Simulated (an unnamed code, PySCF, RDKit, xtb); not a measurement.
# AlSnSiH5ClF: a search for the lowest isomer, part 2 of 3

Task: start from the formula AlSnSiH5ClF, draw up candidate structures, narrow them down in stages, and characterise the one that lies lowest at 298.15 K.

xtb, the unnamed code and PySCF; isolated molecules.

**6. Relaxing the best candidates**

6 candidates are relaxed at PBE-D3(BJ)/def2-SVP (chosen among the lowest in one piece). The first, c644b:

input.yaml reads:

```yaml
crystal:
  periodic: [false, false, false]
  atoms:
    - {symbol: Al, position_ang: [0.212491, -2.074158, 1.424154]}
    - {symbol: Cl, position_ang: [0.726051, -2.014112, 3.603032]}
    - {symbol: F, position_ang: [0.275981, -3.701255, 1.105088]}
    - {symbol: Si, position_ang: [-1.450544, -0.446858, 0.833341]}
    - {symbol: Sn, position_ang: [3.140616, -1.810855, 2.971561]}
    - {symbol: H, position_ang: [-1.813289, -0.523473, -0.597098]}
    - {symbol: H, position_ang: [-1.033163, 0.952782, 1.044064]}
    - {symbol: H, position_ang: [-2.744858, -0.557434, 1.540472]}
    - {symbol: H, position_ang: [3.039500, 0.019960, 3.060912]}
    - {symbol: H, position_ang: [1.901567, -1.662721, 1.074850]}
basis:
  gaussian: {orbitals: def2-SVP}
hamiltonian: {xc: pbe, dispersion: d3bj}
scf: {lower_state_search: off}
relax: {f_tol: 0.003}
```

The run is started by

```sh
$ dft run input.yaml --threads 2 --pin off --max-ram 4350MiB --events-out events.jsonl --progress --plain --runs-dir runs
```

The program printed, shortened:

```text
Warning: RAYON_NUM_THREADS=2 ignored (pool sized by the plan → 2); use --threads N
[...]
Functional definition: PBE
  name "PBE"
[...]
1313 factors; their error is unknown
[...]
mean field -35603.69679311 eV, -1308.4117240942 hartree, gradient 1.6e-6 eV, S^2 0.000000; 0 other end points of the search recorded, 0 dependent functions left out
[...]
reference -35603.69684063 eV, -1308.4117258405 hartree; 40, 40 occupied and 79, 79 virtual orbitals, 1313 factors
[...]
Atom 6 at    -0.828238     0.886838     1.472794 Å, force    -0.000060     0.000068     0.000021 eV/Å
Atom 7 at    -2.702201    -0.671760     1.367593 Å, force    -0.000085     0.000011     0.000004 eV/Å
Atom 8 at     2.498153     0.192297     2.559622 Å, force    -0.000099    -0.000306     0.000021 eV/Å
Atom 9 at     1.872422    -1.818482     1.146484 Å, force    -0.000337     0.000001     0.000078 eV/Å
Dipole moment:     0.564764     0.265730     0.116102 e Å
Checks for a lower state left out: stability, starts, cluster_reference, orbital_swaps, neighbouring_geometries, increment
```

Wall time 38 s (2 threads of Intel Xeon 6975P-C (Granite Rapids), shared host).

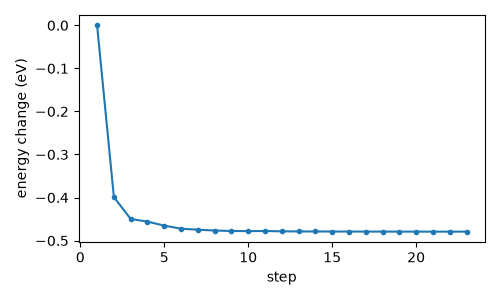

Energy along the run, all evaluated steps.

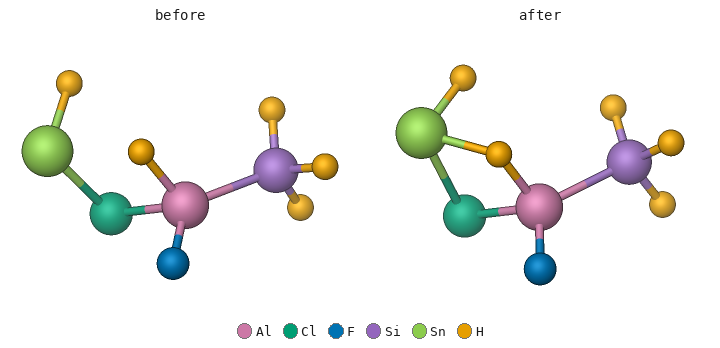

Before and after, at one scale.

After the run. Bond lengths: Al1–Cl2 2.272 Å, Al1–F3 1.688 Å, Al1–Si4 2.434 Å, Cl2–Sn5 2.693 Å, Si4–H6 1.508 Å, Si4–H7 1.508 Å, Si4–H8 1.508 Å, Sn5–H9 1.801 Å, Al1–H10 1.762 Å, Sn5–H10 1.960 Å. Some angles: Al1–Cl2–Sn5 77.7°, Cl2–Al1–F3 108.5°, Cl2–Al1–Si4 113.5°, F3–Al1–Si4 123.0°, Al1–H10–Sn5 114.4°, Cl2–Al1–H10 91.9°, F3–Al1–H10 104.9°, Si4–Al1–H10 110.2°, Al1–Si4–H6 111.3°, Al1–Si4–H7 109.8°. H10 bridges Al1 and Sn5 (1.762 and 1.960 Å).

**7. Ranking at PBE-D3(BJ)/def2-SVP**

| label | spin | r2SCAN-D4/def2-SVP (kcal/mol) | PBE-D3(BJ)/def2-SVP, relaxed (kcal/mol) | time | note |
| --- | --- | --- | --- | --- | --- |
| c540a | singlet | 6.3 | 0.0 | 38 s | H-bridged |
| c644b | singlet | 0.0 | 2.5 | 38 s | H-bridged |
| c517b | singlet | 5.6 | 10.1 | 40 s |  |
| c490a | singlet | 17.4 | 13.7 | 46 s |  |
| c146a | singlet | 12.1 | 14.2 | 44 s | rearranged to [SiH3][SnH]1[F][AlH]1[Cl] ‡ |
| c146b | singlet | 12.8 | 14.4 | 47 s | rearranged to [SiH3][SnH]1[F][AlH]1[Cl] ‡ |

‡ marks the bonded skeleton alone, with all bonds drawn single: no Lewis structure was assigned that passes a check against the bond lengths.

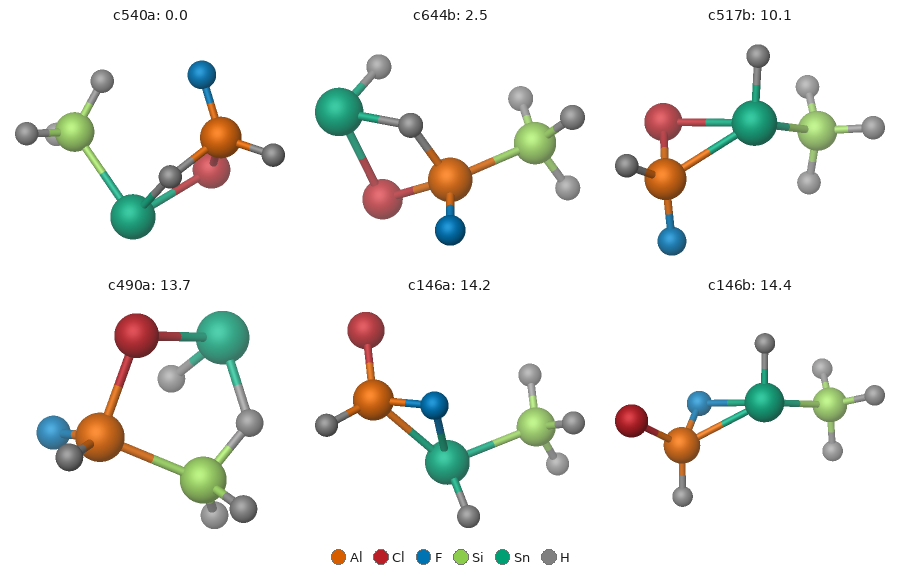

The relaxed structures, with energies at PBE-D3(BJ)/def2-SVP in kcal/mol.

**8. Vibrations and thermal terms**

The lowest few in one piece go on as finalists (c490a, c146a, c146b drop out). Harmonic vibrations at PBE-D3(BJ)/def2-SVP test each finalist and give the zero-point energy and the thermal terms. The first, c540a:

input.yaml reads:

```yaml
crystal:
  periodic: [false, false, false]
  atoms:
    - {symbol: Al, position_ang: [2.392862, -2.176347, -1.873820]}
    - {symbol: Cl, position_ang: [0.501792, -1.405383, -2.854118]}
    - {symbol: F, position_ang: [3.087016, -0.979256, -0.915450]}
    - {symbol: Si, position_ang: [-0.316636, -1.072428, 0.790245]}
    - {symbol: Sn, position_ang: [-0.466328, -3.096892, -0.972297]}
    - {symbol: H, position_ang: [3.290277, -3.042267, -2.850398]}
    - {symbol: H, position_ang: [1.486384, -3.278325, -0.846184]}
    - {symbol: H, position_ang: [0.956974, -0.276794, 0.719426]}
    - {symbol: H, position_ang: [-1.484804, -0.150624, 0.538664]}
    - {symbol: H, position_ang: [-0.473297, -1.620234, 2.189691]}
basis:
  gaussian:
    orbitals: def2-SVP
hamiltonian:
  xc: pbe
  dispersion: d3bj
scf:
  lower_state_search: off
phonons: {}
```

The run is started by

```sh
$ dft run input.yaml --threads 2 --pin off --max-ram 4350MiB --events-out events.jsonl --progress --plain --runs-dir runs
```

The program printed, shortened:

```text
Warning: RAYON_NUM_THREADS=2 ignored (pool sized by the plan → 2); use --threads N
[... 2 set-up lines as earlier in the session ...]
[...]
1313 factors; their error is unknown
[...]
mean field -35604.26139426 eV, -1308.4324728041 hartree, gradient 2.2e-6 eV, S^2 0.000000; 0 other end points of the search recorded, 0 dependent functions left out
[...]
reference -35604.26143995 eV, -1308.4324744831 hartree; 40, 40 occupied and 79, 79 virtual orbitals, 1313 factors
[...]
Atom 9 at    -0.473297    -1.620234     2.189691 Å, force     0.000019    -0.000440     0.000211 eV/Å
Dipole moment:    -0.476618    -0.454868     0.024890 e Å
Vibrations: 52.14 74.49 86.20 115.45 173.78 185.77 228.75 261.30 375.12 386.45 413.89 490.54 568.29 647.35 795.28 827.62 899.06 901.40 1123.33 1417.59 1934.82 2127.34 2144.51 2178.38 cm⁻¹, zero-point energy 1.141204 eV
Checks for a lower state left out: stability, starts, cluster_reference, orbital_swaps, neighbouring_geometries, increment
```

Run time: 68 s. Hardware: 2 threads of Intel Xeon 6975P-C (Granite Rapids), shared host.

**9. Thermal terms of the finalists**

At 298.15 K and 1 atm, ideal gas, rigid rotor and harmonic oscillator:

| label | SMILES | spin | point group | lowest mode (cm⁻¹) | zero-point (kcal/mol) | G − E (kcal/mol) |
| --- | --- | --- | --- | --- | --- | --- |
| c540a | [F][AlH]1[H][Sn]([SiH3])[Cl]1 ‡ | singlet | C1 | 52 | 26.3 | 2.4 |
| c644b | [F][Al]1([SiH3])[H][SnH][Cl]1 ‡ | singlet | C1 | 38 | 25.9 | 1.5 |
| c517b | [F][AlH]1[Cl][SnH]1[SiH3] ‡ | singlet | C1 | 41 | 25.8 | 1.5 |

Chiral structures get −RT ln 2 for their mirror image.

‡ marks the bonded skeleton alone, with all bonds drawn single: no Lewis structure was assigned that passes a check against the bond lengths.

**10. Last filter: a higher level**

Single points at CCSD(T)/def2-SVP + MP2/def2-TZVPP - MP2/def2-SVP on the refined geometries decide the order.

c540a, CCSD(T)/def2-SVP:

Edit input.yaml of step 8 so:

```diff
@@ -1 +1,4 @@
+basis:
+  gaussian:
+    orbitals: def2-SVP
 crystal:
@@ -13,10 +16,7 @@
     - {symbol: H, position_ang: [-0.473297, -1.620234, 2.189691]}
-basis:
-  gaussian:
-    orbitals: def2-SVP
-hamiltonian:
-  xc: pbe
-  dispersion: d3bj
-scf:
-  lower_state_search: off
-phonons: {}
+magnetization:
+  spin_polarized: false
+  initial_magnetization: 0
+correlation:
+  method: ccsd_t
+  frozen_orbitals: {Sn: 4, Si: 5, Al: 5, F: 1, Cl: 5, H: 0}
```

The run is started by

```sh
$ dft run input.yaml --threads 2 --pin off --max-ram 4350MiB --events-out events.jsonl --progress --plain --runs-dir runs
```

The program printed, shortened:

```text
Warning: RAYON_NUM_THREADS=2 ignored (pool sized by the plan → 2); use --threads N
Functional definition: HF
  name "HF"
[...]
1211 factors; integrals over basis functions are off by at most 1.1e-3 eV
[...]
mean field -35532.51026529 eV, -1305.7956674490 hartree, gradient 2.3e-6 eV, S^2 0.000000; 0 other end points of the search recorded, 0 dependent functions left out
20 core orbitals not correlated: weight in the atoms' cores, before any rotation towards them, 1.000 or more for the frozen orbitals, at most 0.000 for the correlated occupied ones
reference -35532.51026529 eV, -1305.7956674490 hartree; 20, 20 occupied and 79, 79 virtual orbitals, 1211 factors
second order -16.07488038 eV of doubles, -0.00000000 eV of singles
cycle   1  -17.15571700 eV  change    -1.1e0 eV  update   1.1e-1
[...]
cycle  10  -17.77617612 eV  change   -1.7e-5 eV  update   2.4e-5
perturbative correction -0.40564911 eV, -0.0149073297 hartree
Total energy: -35550.69209052 eV, -1306.4638372022 hartree
```

It took 13 s on 2 threads of Intel Xeon 6975P-C (Granite Rapids), shared host; peak memory 0.62 GiB.

**11. c540a at MP2/def2-TZVPP**

input.yaml reads:

```yaml
crystal:
  periodic: [false, false, false]
  atoms:
    - symbol: Al
      position_ang: [2.392862, -2.176347, -1.873820]
    - symbol: Cl
      position_ang: [0.501792, -1.405383, -2.854118]
    - symbol: F
      position_ang: [3.087016, -0.979256, -0.915450]
    - symbol: Si
      position_ang: [-0.316636, -1.072428, 0.790245]
    - symbol: Sn
      position_ang: [-0.466328, -3.096892, -0.972297]
    - symbol: H
      position_ang: [3.290277, -3.042267, -2.850398]
    - symbol: H
      position_ang: [1.486384, -3.278325, -0.846184]
    - symbol: H
      position_ang: [0.956974, -0.276794, 0.719426]
    - symbol: H
      position_ang: [-1.484804, -0.150624, 0.538664]
    - symbol: H
      position_ang: [-0.473297, -1.620234, 2.189691]
basis:
  gaussian: {orbitals: def2-TZVPP}
correlation: {method: mp2, frozen_orbitals: {Sn: 4, Si: 5, Al: 5, F: 1, Cl: 5, H: 0}}
```

The run is started by

```sh
$ dft run input.yaml --threads 2 --pin off --max-ram 4350MiB --events-out events.jsonl --progress --plain --runs-dir runs
```

The program printed, shortened:

```text
Warning: RAYON_NUM_THREADS=2 ignored (pool sized by the plan → 2); use --threads N
[... 2 set-up lines as earlier in the session ...]
[...]
1805 factors; integrals over basis functions are off by at most 1.1e-3 eV
[...]
mean field -35545.55500049 eV, -1306.2750526254 hartree, gradient 1.0e-6 eV, S^2 0.000000; 0 other end points of the search recorded, 0 dependent functions left out
20 core orbitals not correlated: weight in the atoms' cores, before any rotation towards them, 1.000 or more for the frozen orbitals, at most 0.000 for the correlated occupied ones
reference -35545.55500049 eV, -1306.2750526254 hartree; 20, 20 occupied and 237, 237 virtual orbitals, 1805 factors
second order -26.54564478 eV of doubles, -0.00000000 eV of singles
Total energy: -35572.10064527 eV, -1307.2505870777 hartree
```

It took 8.1 s on 2 threads of Intel Xeon 6975P-C (Granite Rapids), shared host; peak memory 0.83 GiB.

**12. c644b at CCSD(T)/def2-SVP**

input.yaml reads:

```yaml
crystal:
  periodic: [false, false, false]
  atoms:
    - {symbol: Al, position_ang: [0.214699, -2.208686, 1.599193]}
    - {symbol: Cl, position_ang: [0.724075, -2.144696, 3.812819]}
    - {symbol: F, position_ang: [0.008751, -3.820738, 1.142237]}
    - {symbol: Si, position_ang: [-1.289987, -0.428676, 0.898994]}
    - {symbol: Sn, position_ang: [3.075079, -1.510889, 2.663070]}
    - {symbol: H, position_ang: [-1.318402, -0.293332, -0.602430]}
    - {symbol: H, position_ang: [-0.828238, 0.886838, 1.472794]}
    - {symbol: H, position_ang: [-2.702201, -0.671760, 1.367593]}
    - {symbol: H, position_ang: [2.498153, 0.192297, 2.559622]}
    - {symbol: H, position_ang: [1.872422, -1.818482, 1.146484]}
basis:
  gaussian: {orbitals: def2-SVP}
correlation: {method: ccsd_t, frozen_orbitals: {Sn: 4, Si: 5, Al: 5, F: 1, Cl: 5, H: 0}}
```

The run is started by

```sh
$ dft run input.yaml --threads 2 --pin off --max-ram 4350MiB --events-out events.jsonl --progress --plain --runs-dir runs
```

The program printed, shortened:

```text
Warning: RAYON_NUM_THREADS=2 ignored (pool sized by the plan → 2); use --threads N
[... 2 set-up lines as earlier in the session ...]
[...]
1210 factors; integrals over basis functions are off by at most 1.0e-3 eV
[...]
mean field -35532.39347139 eV, -1305.7913753521 hartree, gradient 2.2e-6 eV, S^2 0.000000; 0 other end points of the search recorded, 0 dependent functions left out
20 core orbitals not correlated: weight in the atoms' cores, before any rotation towards them, 1.000 or more for the frozen orbitals, at most 0.000 for the correlated occupied ones
reference -35532.39347139 eV, -1305.7913753521 hartree; 20, 20 occupied and 79, 79 virtual orbitals, 1210 factors
second order -16.04578675 eV of doubles, -0.00000000 eV of singles
cycle   1  -17.15662092 eV  change    -1.1e0 eV  update   1.1e-1
[...]
cycle  10  -17.79193415 eV  change   -1.7e-5 eV  update   2.0e-5
perturbative correction -0.40132846 eV, -0.0147485488 hartree
Total energy: -35550.58673400 eV, -1306.4599654212 hartree
```

It took 13 s on 2 threads of Intel Xeon 6975P-C (Granite Rapids), shared host; peak memory 0.62 GiB.

**13. Free energies and the winner**

Energies in kcal/mol from c540a; G adds the thermal terms to the CCSD(T)/def2-SVP + MP2/def2-TZVPP - MP2/def2-SVP energy.

| label | SMILES | spin | PBE-D3(BJ)/def2-SVP | HF/def2-SVP | MP2/def2-SVP | CCSD(T)/def2-SVP + MP2/def2-TZVPP - MP2/def2-SVP | G | share at equilibrium | T1 |
| --- | --- | --- | --- | --- | --- | --- | --- | --- | --- |
| c540a | [F][AlH]1[H][Sn]([SiH3])[Cl]1 ‡ | singlet | 0.0 | 0.0 | 0.0 | 0.0 | 0.0 | 98.2 % | 0.012 |
| c644b | [F][Al]1([SiH3])[H][SnH][Cl]1 ‡ | singlet | 2.5 | 2.7 | 3.4 | 3.3 | 2.4 | 1.8 % | 0.012 |
| c517b | [F][AlH]1[Cl][SnH]1[SiH3] ‡ | singlet | 10.1 | 8.1 | 8.2 | 9.8 | 8.9 | < 0.1 % | 0.012 |

‡ marks the bonded skeleton alone, with all bonds drawn single: no Lewis structure was assigned that passes a check against the bond lengths.

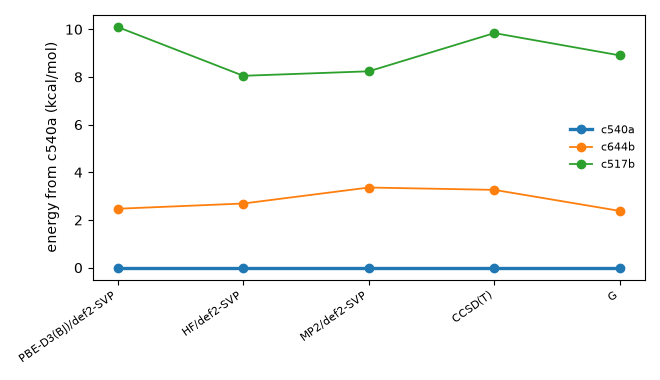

The finalists at each level, measured from c540a.

Lowest found: c540a, `[F][AlH]1[H][Sn]([SiH3])[Cl]1` ‡, a singlet of point group C1. Bond lengths: Al1–Cl2 2.265 Å, Al1–F3 1.683 Å, Cl2–Sn5 2.709 Å, Si4–Sn5 2.688 Å, Al1–H6 1.584 Å, Al1–H7 1.758 Å, Sn5–H7 1.965 Å, Si4–H8 1.503 Å, Si4–H9 1.509 Å, Si4–H10 1.511 Å. Some angles: Al1–Cl2–Sn5 77.6°, Cl2–Al1–F3 110.4°, Cl2–Sn5–Si4 88.0°, Al1–H7–Sn5 114.6°, Cl2–Al1–H6 113.1°, Cl2–Al1–H7 92.1°, F3–Al1–H6 120.4°, F3–Al1–H7 109.0°, Cl2–Sn5–H7 75.4°, Si4–Sn5–H7 88.4°. H7 bridges Al1 and Sn5 (1.758 and 1.965 Å).

```xyz
10

Al    2.3929   -2.1763   -1.8738
Cl    0.5018   -1.4054   -2.8541
F     3.0870   -0.9793   -0.9154
Si   -0.3166   -1.0724    0.7902
Sn   -0.4663   -3.0969   -0.9723
H     3.2903   -3.0423   -2.8504
H     1.4864   -3.2783   -0.8462
H     0.9570   -0.2768    0.7194
H    -1.4848   -0.1506    0.5387
H    -0.4733   -1.6202    2.1897
```

‡ marks the bonded skeleton alone, with all bonds drawn single: no Lewis structure was assigned that passes a check against the bond lengths.

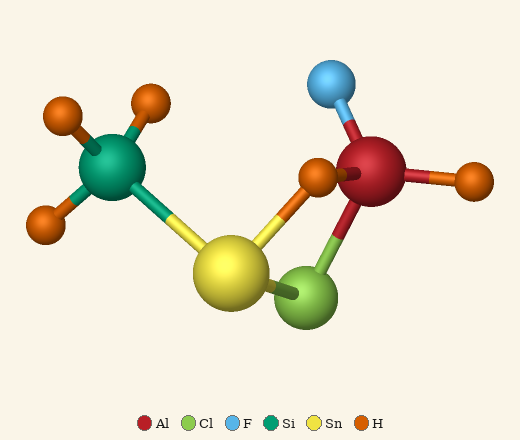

The lowest structure found, seen from a chosen angle (aluminium red, chlorine green, fluorine blue, silicon teal, tin yellow, hydrogen orange).

(Continued in part 3 of 3.)
